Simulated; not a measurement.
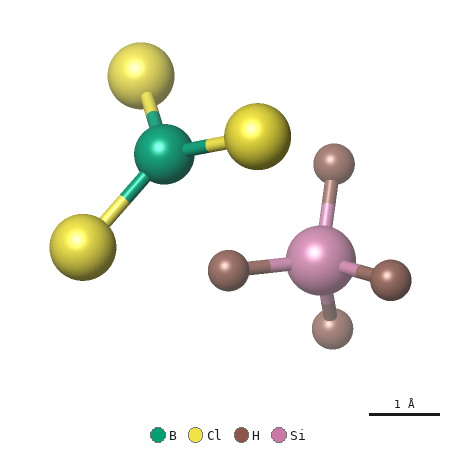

Starting structure of BSiH$_{4}$Cl$_{3}$. A ball-and-stick model, seen from a free direction.

The run was meant to prepare an end point of a later path (reaction) calculation, from a guessed geometry; whether the relaxed structure still is that end point isn't judged here.

Method: UKS PBE/def2-SVP.

Input file:
```yaml
crystal:
  periodic: [false, false, false]
  atoms:
    - { symbol: B, position_ang: [-1.363177, -1.114191, 0.34823] }
    - { symbol: Cl, position_ang: [-2.598812, -0.558129, -0.870591] }
    - { symbol: Cl, position_ang: [-0.186684, -2.337031, -0.111058] }
    - { symbol: Cl, position_ang: [-1.48811, -0.563596, 2.009069] }
    - { symbol: H, position_ang: [-0.287196, 0.673522, -0.56102] }
    - { symbol: Si, position_ang: [1.119137, 0.907347, -0.273736] }
    - { symbol: H, position_ang: [1.440121, 2.354872, -0.560967] }
    - { symbol: H, position_ang: [1.407379, 0.612109, 1.17401] }
    - { symbol: H, position_ang: [1.957441, 0.024896, -1.153937] }
magnetization:
  spin_polarized: true
basis:
  gaussian: { orbitals: def2-SVP }
hamiltonian:
  xc: pbe
relax:
  f_tol: 0.03
  max_steps: 50
```

Run as
```bash
dft run input.yaml --threads 4 --pin off --max-ram 5120MiB --backend cpu --events-out ev --progress --plain --runs-dir out
```

Predict the outcome.

Answer. Over 9 accepted moves (11 points after the start) the energy falls by 21.5 kJ/mol. Largest force component: 1.2 eV/Å at the start, 0.014 eV/Å at the end. The line search rejected the trial steps at points 7, 10 of the run, counted from 0. The forces were under the threshold at step 6 (counted from 0), but the run went on from there. The largest move after the best rigid fit is that of Cl2, 0.57 Å. Largest moves by element: Cl 0.57 Å, H 0.56 Å, B 0.48 Å, Si 0.35 Å. Near-neighbour distances that change, for instance: B1–Cl2 1.823 → 1.753 Å, H5–Si6 1.454 → 1.503 Å, Si6–H7 1.510 → 1.503 Å. The run took 37 s on 4 threads of Arm Neoverse N1, on a shared host, peak memory 0.19 GiB.

History of the run:

```csv
step,"E − E(0), kJ/mol","largest force component, eV/Å",note
0,0.00,1.1908,
1,-10.45,0.6217,
2,-13.52,0.6619,
3,-17.90,0.5151,
4,-20.35,0.2621,
5,-21.22,0.0561,
6,-21.47,0.0073,
7,-21.37,0.1370,rejected
8,-21.51,0.0447,
9,-21.51,0.0342,
10,-21.51,0.0638,rejected
11,-21.54,0.0143,
```

The structure at the end:

```xyz
9

B    -1.7195   -1.4032    0.4847
Cl   -2.9552   -0.9635   -0.6779
Cl   -0.3635   -2.4013   -0.0123
Cl   -1.8354   -0.8507    2.1441
H    -0.0499    1.0831   -0.8583
Si    1.3766    1.1221   -0.3871
H     1.8995    2.5263   -0.5069
H     1.4393    0.6850    1.0488
H     2.2081    0.2020   -1.2351
```

After the run, drawn alike:

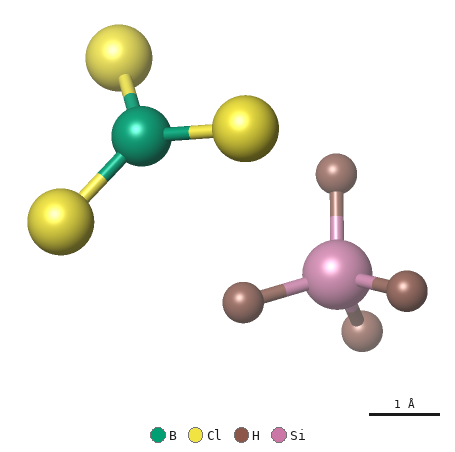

Limits of the set-up: the start holds two separate molecules, 2.3 Å apart at their closest, whose relative position is a soft coordinate and is computed without a dispersion correction.
